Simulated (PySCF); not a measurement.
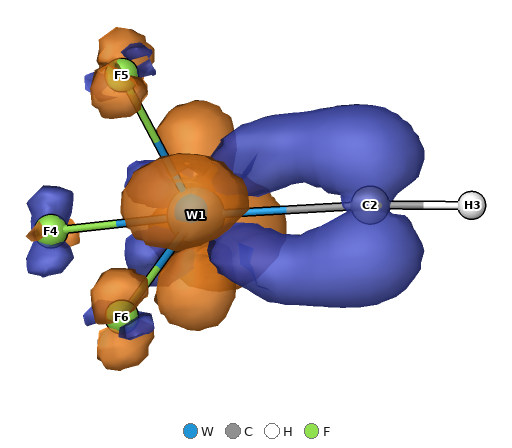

Figure. W(CH)F3 (CHF$_{3}$W). Unrelaxed difference density of S₁ less the ground state (TDA singlet states), ±0.06 e/Å³; orange: gain, blue: loss.

Level of theory: CAM-B3LYP/def2-SVP (PySCF), at a geometry from GFN2-xTB. Core potentials replace the inner electrons of W; spin–orbit coupling isn't included. This is a single-reference result, which may miss multireference character in this system. No frequency check shows the geometry to be a minimum. GFN2-xTB bond lengths at metals and heavier atoms can be off by up to 0.1 Å and shapes distorted, which carries into these values. Without diffuse functions Rydberg states are missing, so the states' numbers hold for this basis only.

The calculation's input:

```python
import numpy as np
from pyscf import gto, scf, dft, tdscf
from pyscf.scf import atom_ks, atom_hf
from scipy.linalg import block_diag

def solve(mol, dm0=None, hcore=None):
    mf = (dft.UKS if mol.spin else dft.RKS)(mol, xc='camb3lyp')
    mf.grids.level = 3
    mf = mf.density_fit(auxbasis='def2-universal-jkfit')
    mf.conv_tol, mf.max_cycle = 1e-8, 80
    if hcore is not None:
        mf.get_hcore = lambda *args: hcore
    mf.kernel(dm0)
    if not mf.converged:
        mf = mf.newton().run(mf.mo_coeff, mf.mo_occ, max_cycle=30)
    assert mf.converged, 'SCF not converged'
    return mf

mol = gto.M(atom='''
W     -0.09572    -0.00007    -0.16959
C     -2.04131    -0.00059    -0.01439
H     -3.09864    -0.00041    -0.26538
F      1.62017    -0.00062    -0.73421
F      0.43628    -1.31576     1.08473
F      0.43574     1.31740     1.08294
''', basis='def2-svp', ecp={'W': 'def2-svp'}, charge=0, spin=0, verbose=4)
mf = solve(mol)
td = mf.TDA()
td.nstates, td.singlet, td.conv_tol = 5, True, 1e-5
td.kernel()
td.analyze()
x, y = np.array([p[0] for p in td.xy]), np.array([p[1] + 0 * p[0] for p in td.xy])
f, mu = td.oscillator_strength(), td.transition_dipole()
nto = [td.get_nto(state=i + 1, verbose=4) for i in range(len(td.e))]
# spherically averaged free atoms, for the promolecule
atom_ks.AtomSphAverageRKS.init_guess_by_vsap = lambda self, mol=None: self.init_guess_by_minao(mol)  # core potentials
atm = atom_ks.get_atm_nrks(mol, xc='camb3lyp')
pro = block_diag(*[(atm[a[0]][2] * atm[a[0]][3]) @ atm[a[0]][2].T for a in mol._atom])
np.savez('result.npz', e=td.e, f=f, ok=td.converged, w=[n[0] for n in nto], nto=[n[1] for n in nto], x=x, y=y, c=mf.mo_coeff, occ=mf.mo_occ, eps=mf.mo_energy, pro=pro, mu=mu)
```

Launched as:

```sh
OMP_NUM_THREADS=1 python input.py
```

The run took 95 s on 1 thread of Arm Neoverse V2, on a shared host, peak memory 0.52 GiB.

**How does the charge move on excitation?**

0.75 e is displaced in all, of which about 0.4 e passes between atoms: C2 (0.38 e) loses electrons and W1 (0.34 e) gains them. The state: 0.96 eV (1287 nm), f = 0.000 (dark), mixed metal–ligand; the leading pair carries 98 %; hole on W1 (45 %) and C2 (40 %), electron on W1 (79 %) and F5 and F6 (7 % each); their centroids lie 0.9 Å apart.
